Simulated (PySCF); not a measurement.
# NMR shielding calculation, with input and output: C$_{2}$H$_{5}$BCl$_{2}$

- system: C$_{2}$H$_{5}$BCl$_{2}$ (ethyldichloroborane)
- method: GIAO BHandHLYP/pcSseg-2 NMR shielding, non-relativistic, gas phase (PySCF 2.14.0)

The geometry comes from this level: PBE0-D3(BJ)/def2-SVP. Figures and captions count atoms from 1; the log counts them from 0 in places.

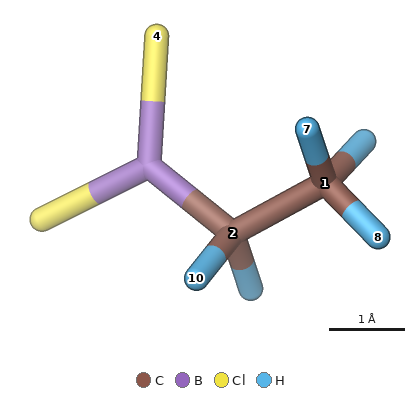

Figure 1. The structure as given in the input (stick view, seen at a tilt; atoms are numbered from 1 in the order of the input). Bond lengths as drawn: B–C 1.56 Å, B–Cl 1.75 to 1.76 Å, C–C 1.52 Å and C–H 1.10 to 1.11 Å.

Input file
```
{"job": {"kind": "nmr", "xc": "BHandHLYP", "basis": "pcSseg-2", "pop": false}, "charge": 0, "multiplicity": 1}
C     -1.161159     0.214240    -0.350263
C     -0.007786    -0.521528     0.316129
B      1.406762     0.135682     0.246994
Cl     1.705324     1.622253    -0.634286
Cl     2.771429    -0.620173     1.054420
H     -1.326086     1.200550     0.109370
H     -0.963219     0.387496    -1.418670
H     -2.100781    -0.352385    -0.270471
H     -0.217682    -0.716610     1.384377
H      0.115409    -1.536642    -0.109488
```

The first line tells a small driver script what to run in PySCF; the rest is the geometry in Å.

Run as:
```bash
OMP_NUM_THREADS=1 python <driver script> task.json out
```

Log
```
coarse grid: 9608 points
cycle   1  E = -1024.5388054819  dE =  4.984e-01  |g| = 3.552e-01  |ddm| = 2.018e+00
cycle   2  E = -1024.5534416746  dE = -1.464e-02  |g| = 3.093e-01  |ddm| = 5.201e-01
cycle   3  E = -1024.5760741067  dE = -2.263e-02  |g| = 4.181e-02  |ddm| = 2.558e-01
cycle   4  E = -1024.5764634901  dE = -3.894e-04  |g| = 1.760e-02  |ddm| = 4.410e-02
cycle   5  E = -1024.5765401278  dE = -7.664e-05  |g| = 4.350e-03  |ddm| = 1.902e-02
cycle   6  E = -1024.5765454226  dE = -5.295e-06  |g| = 1.217e-03  |ddm| = 4.228e-03
final grid: 83976 points
cycle   7  E = -1024.5824410740  dE = -2.828e-05  |g| = 3.414e-03  |ddm| = 2.348e-02
cycle   8  E = -1024.5824417668  dE = -6.928e-07  |g| = 2.949e-03  |ddm| = 4.166e-03
cycle   9  E = -1024.5824438381  dE = -2.071e-06  |g| = 1.774e-04  |ddm| = 2.013e-03
cycle  10  E = -1024.5824438440  dE = -5.929e-09  |g| = 1.084e-04  |ddm| = 2.561e-04
cycle  11  E = -1024.5824438467  dE = -2.730e-09  |g| = 1.969e-05  |ddm| = 1.044e-04
cycle  12  E = -1024.5824438468  dE = -9.550e-11  |g| = 5.932e-06  |ddm| = 2.059e-05
```

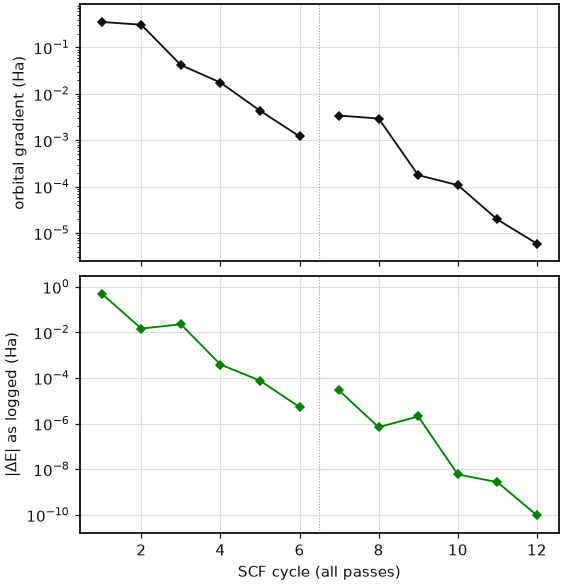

Figure 2. Convergence of the self-consistent field: orbital gradient and size of the energy change against the SCF cycle. The dotted line marks the change from a coarse to the final integration grid. The first 6 cycles use a coarse grid, the final grid takes over at cycle 7, and the field converges after 12 cycles in all.

```
converged SCF energy = -1024.5824438468

GIAO shielding tensors (ppm)
atom      isotropic    diamagn.    paramagn.     s11        s22        s33       span
  0 C      172.881     237.786     -64.905    165.237    171.565    181.841     16.604
  1 C      160.549     240.994     -80.445    140.452    162.253    178.940     38.488
  2 B       33.037     192.348    -159.311    -17.516     37.979     78.648     96.164
  3 Cl     703.962    1148.383    -444.421    402.850    786.496    922.539    519.689
  4 Cl     710.171    1147.307    -437.136    430.382    834.043    866.087    435.705
  5 H       30.376      29.660       0.715     26.306     28.910     35.912      9.606
  6 H       30.273      29.756       0.517     25.941     29.396     35.481      9.540
  7 H       30.400      28.725       1.675     25.327     28.100     37.773     12.446
  8 H       29.932      29.707       0.225     24.759     30.501     34.535      9.776
  9 H       30.043      29.648       0.396     24.964     30.439     34.727      9.763
```

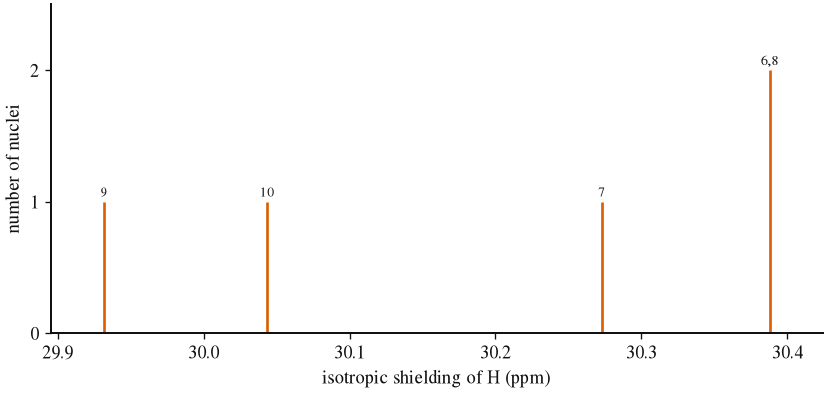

Figure 3. Isotropic shieldings of the hydrogen nuclei in this fixed geometry, labelled by atom number; shielding grows to the right, so chemical shift grows to the left. The least shielded is H9 (29.9 ppm), the most shielded H8 (30.4 ppm).

Key numbers

| quantity | value |
| --- | --- |
| outcome | converged |
| total energy | −1024.582444 hartree |
| HOMO | −10.21 eV |
| LUMO | −0.12 eV |
| dipole moment | 1.63 D |
| isotropic shielding, C | 160.5 to 172.9 ppm |
| isotropic shielding, B | 33.0 ppm |
| isotropic shielding, Cl | 704.0 to 710.2 ppm |
| isotropic shielding, H | 29.9 to 30.4 ppm |
| hardware | 1 CPU thread, shared host |
| wall time | 52 s |
| peak memory | 1 GiB |

Hardware used: one thread of Arm Neoverse N1. The machine was shared with other jobs.
